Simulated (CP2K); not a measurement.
**singlet SiNH3ClO+ at 3 levels**

We compute a comparison of 3 runs (PBE0/TZV2P-MOLOPT-PBE0-GTH, PM3, GFN1-xTB) of singlet SiNH3ClO+. 

The calculation is run with CP2K 2026.2.

2 further runs of the same task are left out: 2 that didn't finish. Runs told in other sessions of the task aren't counted.

## Step 1: The system as given

The species is SiNH3ClO+ (7 atoms), meant as a singlet with charge +1. As SMILES of the parent species, `[NH][SiH](O)Cl`. The shape is that of a PBE0-D4/def2-TZVP optimisation. This is one conformer, not always the lowest. That shape belongs to the parent species and isn't relaxed for this state.

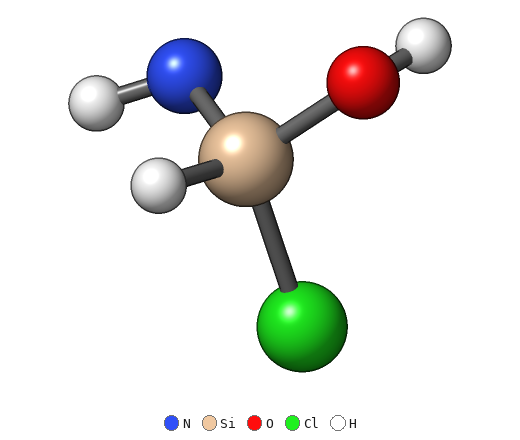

Viewed from a chosen angle; nitrogen blue, silicon light orange, oxygen red, chlorine green, hydrogen white.

## Step 2: A single-point energy at PBE0/TZV2P-MOLOPT-PBE0-GTH (core potential) (run 1)

molecule.inp

```
&GLOBAL
  PROJECT_NAME molecule
  RUN_TYPE ENERGY
  PRINT_LEVEL MEDIUM
&END GLOBAL

&FORCE_EVAL
  METHOD QUICKSTEP
  &DFT
    BASIS_SET_FILE_NAME BASIS_MOLOPT_UZH
    BASIS_SET_FILE_NAME BASIS_ADMM_UZH
    POTENTIAL_FILE_NAME POTENTIAL_UZH
    CHARGE 1
    # Quickstep
    &QS
      METHOD GPW
      EPS_DEFAULT 1.0E-10
    &END QS
    # real-space grids
    &MGRID
      CUTOFF 400
      REL_CUTOFF 50
      NGRIDS 4
    &END MGRID
    &POISSON
      PERIODIC NONE
      POISSON_SOLVER MULTIPOLE
    &END POISSON
    &SCF
      SCF_GUESS ATOMIC
      EPS_SCF 1.0E-06
      MAX_SCF 150
      ADDED_MOS 3
      &DIAGONALIZATION
        ALGORITHM STANDARD
      &END DIAGONALIZATION
      &MIXING
        METHOD DIRECT_P_MIXING
        ALPHA 0.4
      &END MIXING
    &END SCF
    # functional
    &XC
      &XC_FUNCTIONAL
        &PBE
          SCALE_X 0.75
          SCALE_C 1.0
        &END PBE
      &END XC_FUNCTIONAL
      # exact exchange
      &HF
        FRACTION 0.25
        &SCREENING
          EPS_SCHWARZ 1.0E-09
        &END SCREENING
        &MEMORY
          MAX_MEMORY 1050
        &END MEMORY
      &END HF
    &END XC
    &AUXILIARY_DENSITY_MATRIX_METHOD
      ADMM_TYPE ADMMS
      EXCH_CORRECTION_FUNC PBEX
    &END AUXILIARY_DENSITY_MATRIX_METHOD
    # extra output
    &PRINT
      &MOMENTS
        PERIODIC F
        REFERENCE COM
        MAX_MOMENT 1
      &END MOMENTS
      &MO ON
        ENERGIES T
        OCCUPATION_NUMBERS T
        NDIGITS 6
        &EACH
          QS_SCF 0
        &END EACH
        ADD_LAST NUMERIC
      &END MO
      &HIRSHFELD OFF
      &END HIRSHFELD
    &END PRINT
  &END DFT
  &SUBSYS
    &CELL
      ABC 10.3 10.3 9.6
      PERIODIC NONE
    &END CELL
    &COORD
      N      4.600300     6.219800     3.498100
      Si     4.836300     4.994000     4.707600
      O      6.375800     4.478000     4.682000
      Cl     3.520200     3.514400     4.156200
      H      3.758700     6.785600     3.620900
      H      4.561600     5.388500     6.101900
      H      6.779800     4.309900     3.828000
    &END COORD
    &KIND N
      BASIS_SET ORB TZV2P-MOLOPT-PBE0-GTH-q5
      BASIS_SET AUX_FIT admm-tzp-q5
      POTENTIAL GTH-PBE0-q5
    &END KIND
    &KIND Si
      BASIS_SET ORB TZV2P-MOLOPT-PBE0-GTH-q4
      BASIS_SET AUX_FIT admm-tzp-q4
      POTENTIAL GTH-PBE0-q4
    &END KIND
    &KIND O
      BASIS_SET ORB TZV2P-MOLOPT-PBE0-GTH-q6
      BASIS_SET AUX_FIT admm-tzp-q6
      POTENTIAL GTH-PBE0-q6
    &END KIND
    &KIND Cl
      BASIS_SET ORB TZV2P-MOLOPT-PBE0-GTH-q7
      BASIS_SET AUX_FIT admm-tzp-q7
      POTENTIAL GTH-PBE0-q7
    &END KIND
    &KIND H
      BASIS_SET ORB TZV2P-MOLOPT-PBE0-GTH-q1
      BASIS_SET AUX_FIT admm-tzp-q1
      POTENTIAL GTH-PBE0-q1
    &END KIND
  &END SUBSYS
&END FORCE_EVAL
```

Launch:

```sh
$ OMP_NUM_THREADS=1 cp2k.psmp -i molecule.inp > molecule.out 2>&1
```

Log:

```text
CP2K| version string:                                       CP2K version 2026.2
[...]
 GLOBAL| Method name                                                        CP2K
[...]
 GLOBAL| Run type                                                         ENERGY
[...]
 DFT| Spin restricted Kohn-Sham (RKS) calculation                            RKS
 DFT| Multiplicity                                                             1
[...]
 DFT| Charge                                                                   1
[...]
 FUNCTIONAL| PBE:
 QS| Method:                                                                 GPW
[...]
 QS| Density cutoff [a.u.]:                                                200.0
[...]
 QS| Relative density cutoff [a.u.]:                                        25.0
[...]
                             - Atoms:                                          7
[...]
                             - Spherical basis functions:                    158
[...]
 Number of electrons:                                                         24
[...]
     1 P_Mix/Diag. 0.40E+00    4.0     0.85031380       -44.3853110788 -4.44E+01
[...]
  *** SCF run converged in    27 steps ***
[...]
  Overlap energy of the core charge distribution:               0.00000014699362
  Self energy of the core charge distribution:               -113.80209270942861
  Core Hamiltonian energy:                                     30.05124725558626
  Hartree energy:                                              48.31691501876595
  Exchange-correlation energy:                                 -8.36386850613223
  Hartree-Fock Exchange energy:                                -2.48417924960178
  Total energy:                                               -46.28197804381679
[...]
 ENERGY| Total FORCE_EVAL ( QS ) energy [hartree]            -46.281978043816792
[...]
```

Run time: 65 s. Hardware: 1 thread of Arm Neoverse V2, shared host; peak memory 0.94 GiB.

## Step 3: A single-point energy at PM3 (run 2)

run.inp

```
&FORCE_EVAL
  METHOD Quickstep
  &DFT
    CHARGE 1
    &QS
      METHOD PM3
      EPS_DEFAULT 1.0E-10
      &SE
        &COULOMB
          CUTOFF [angstrom] 50
          RC_RANGE [angstrom] 0
        &END COULOMB
        &EXCHANGE
          CUTOFF [angstrom] 50
          RC_RANGE [angstrom] 0
        &END EXCHANGE
      &END SE
    &END QS
    &POISSON
      PERIODIC NONE
      POISSON_SOLVER ANALYTIC
    &END POISSON
    &SCF
      SCF_GUESS ATOMIC
      EPS_SCF 1.0E-07
      MAX_SCF 50
      &OT
        MINIMIZER DIIS
        PRECONDITIONER FULL_ALL
      &END OT
      &OUTER_SCF
        EPS_SCF 1.0E-07
        MAX_SCF 8
      &END OUTER_SCF
    &END SCF
    # extra output
    &PRINT
      &MOMENTS
        PERIODIC F
        REFERENCE COM
        MAX_MOMENT 1
      &END MOMENTS
      &MO_CUBES
        NLUMO 1
        NHOMO -1
        WRITE_CUBE F
      &END MO_CUBES
      &HIRSHFELD OFF
      &END HIRSHFELD
    &END PRINT
  &END DFT
  &SUBSYS
    # box in angstrom
    &CELL
      ABC 19.3 19.3 18.6
      PERIODIC NONE
    &END CELL
    &COORD
      N     -0.309900     1.111500    -0.879100
      Si    -0.073900    -0.114300     0.330400
      O      1.465600    -0.630300     0.304800
      Cl    -1.390000    -1.593900    -0.221000
      H     -1.151500     1.677300    -0.756300
      H     -0.348600     0.280200     1.724700
      H      1.869600    -0.798400    -0.549200
    &END COORD
    &TOPOLOGY
      &CENTER_COORDINATES
      &END CENTER_COORDINATES
    &END TOPOLOGY
  &END SUBSYS
&END FORCE_EVAL
&GLOBAL
  PROJECT_NAME run
  RUN_TYPE ENERGY
  PRINT_LEVEL MEDIUM
&END GLOBAL
```

Launch:

```sh
$ OMP_NUM_THREADS=1 cp2k.psmp -i run.inp > run.out 2>&1
```

Log:

```text
CP2K| version string:                                       CP2K version 2026.2
[...]
 GLOBAL| Method name                                                        CP2K
[...]
 GLOBAL| Run type                                                         ENERGY
[...]
                             - Atoms:                                          7
[...]
                             - Spherical basis functions:                     19
[...]
 Number of electrons:                                                         24
[...]
     1 OT DIIS     0.15E+00    0.0     0.44127846       -28.1893798367 -2.82E+01
[...]
    15 OT DIIS     0.15E+00    0.0     0.00000010       -32.4640262570 -3.06E-13
  *** SCF run converged in    15 steps ***
  Core-core repulsion energy [eV]:                           1293.45042561297396
  Core Hamiltonian energy [eV]:                             -1370.66866548715984
  Two-electron integral energy [eV]:                        -1612.34568026947704
  Electronic energy [eV]:                                   -2176.84150562189825
  Total energy [eV]:                                         -883.39108000892440
  Atomic reference energy [eV]:                               889.37740217920430
  Heat of formation [kcal/mol]:                               138.04787968240461
[...]
 SE_DIPOLE| Moment [Debye]          0.38091110      -6.07083747       1.13126427
 SE_DIPOLE| Derivative [a.u.]       0.00000000       0.00000000       0.00000000
 *** WARNING in qs_scf_post_se.F:140 :: Printing of MO cube files not ***
 *** implemented for Semi-Empirical method.                           ***
 ENERGY| Total FORCE_EVAL ( QS ) energy [hartree]            -32.464026257013778
[...]
```

Wall time 0.58 s (1 thread of Arm Neoverse V2, shared host).

## Step 4: The energy at GFN1-xTB (run 3)

molecule.xyz

```xyz
7

N     -0.309900     1.111500    -0.879100
Si    -0.073900    -0.114300     0.330400
O      1.465600    -0.630300     0.304800
Cl    -1.390000    -1.593900    -0.221000
H     -1.151500     1.677300    -0.756300
H     -0.348600     0.280200     1.724700
H      1.869600    -0.798400    -0.549200
```

molecule.inp

```
&GLOBAL
  PROJECT_NAME molecule
  RUN_TYPE ENERGY
  PRINT_LEVEL MEDIUM
&END GLOBAL
&FORCE_EVAL
  METHOD QS
  &DFT
    CHARGE 1
    MULTIPLICITY 1
    &QS
      METHOD XTB
      EPS_DEFAULT 1.0E-10
      &XTB
        GFN_TYPE 1
        CHECK_ATOMIC_CHARGES F
      &END XTB
    &END QS
    &POISSON
      PERIODIC NONE
      POISSON_SOLVER ANALYTIC
    &END POISSON
    &SCF
      SCF_GUESS ATOMIC
      EPS_SCF 1.0E-07
      MAX_SCF 30
      &OT ON
        MINIMIZER DIIS
        PRECONDITIONER FULL_ALL
      &END OT
      &OUTER_SCF
        EPS_SCF 1.0E-07
        MAX_SCF 8
      &END OUTER_SCF
    &END SCF
    &PRINT
      &MOMENTS
        PERIODIC F
        REFERENCE COM
        MAX_MOMENT 1
      &END MOMENTS
      &MO_CUBES
        NLUMO 3
        NHOMO -1
        WRITE_CUBE F
      &END MO_CUBES
      &HIRSHFELD OFF
      &END HIRSHFELD
    &END PRINT
  &END DFT
  &SUBSYS
    &CELL
      ABC [angstrom] 19.3 19.3 18.6
      PERIODIC NONE
    &END CELL
    &TOPOLOGY
      COORD_FILE_NAME molecule.xyz
      COORD_FILE_FORMAT XYZ
      &CENTER_COORDINATES
      &END CENTER_COORDINATES
    &END TOPOLOGY
  &END SUBSYS
&END FORCE_EVAL
```

Launch:

```sh
$ OMP_NUM_THREADS=1 cp2k.psmp -i molecule.inp > molecule.out 2>&1
```

Log:

```text
CP2K| version string:                                       CP2K version 2026.2
[...]
 GLOBAL| Method name                                                        CP2K
[...]
 GLOBAL| Run type                                                         ENERGY
[...]
                             - Atoms:                                          7
[...]
                             - Spherical basis functions:                     32
[...]
 Number of electrons:                                                         24
[...]
     1 OT DIIS     0.15E+00    0.0     0.14086821       -14.9987463307 -1.50E+01
[...]
    13 OT DIIS     0.15E+00    0.0     0.00000006       -15.1785758220 -7.28E-13
  *** SCF run converged in    13 steps ***
[...]
 TB_DIPOLE| Moment [Debye]         -1.64467667       1.44754927      -1.01446281
 TB_DIPOLE| Derivative [a.u.]       0.00000000       0.00000000       0.00000000
[...]
 ENERGY| Total FORCE_EVAL ( QS ) energy [hartree]            -15.178575821966598
[...]
```

It took 0.52 s on 1 thread of Arm Neoverse V2, shared host.

## Step 5: All runs side by side

| run | level | core potential | scheme | energy (Eh) | HOMO energy (eV) | wall time |
| --- | --- | --- | --- | --- | --- | --- |
| 1 | PBE0/TZV2P-MOLOPT-PBE0-GTH (core potential) | GTH-PBE0 | GPW | -46.281978 | -15.42 | 65 s |
| 2 | PM3 | – | – | -32.464026 | – | 0.58 s |
| 3 | GFN1-xTB | – | – | -15.178576 | -17.87 | 0.52 s |

## Step 6: What came out

| quantity | value |
| --- | --- |
| run 3: total energy | -15.17858 Eh |
| run 3: HOMO energy | -17.87 eV |
| run 3: dispersion energy | -5.91 kJ/mol |

What this shows: Force-field and semi-empirical energies have zeros of their own, so their totals don't compare. All runs together took 66 s, the longest 65 s.
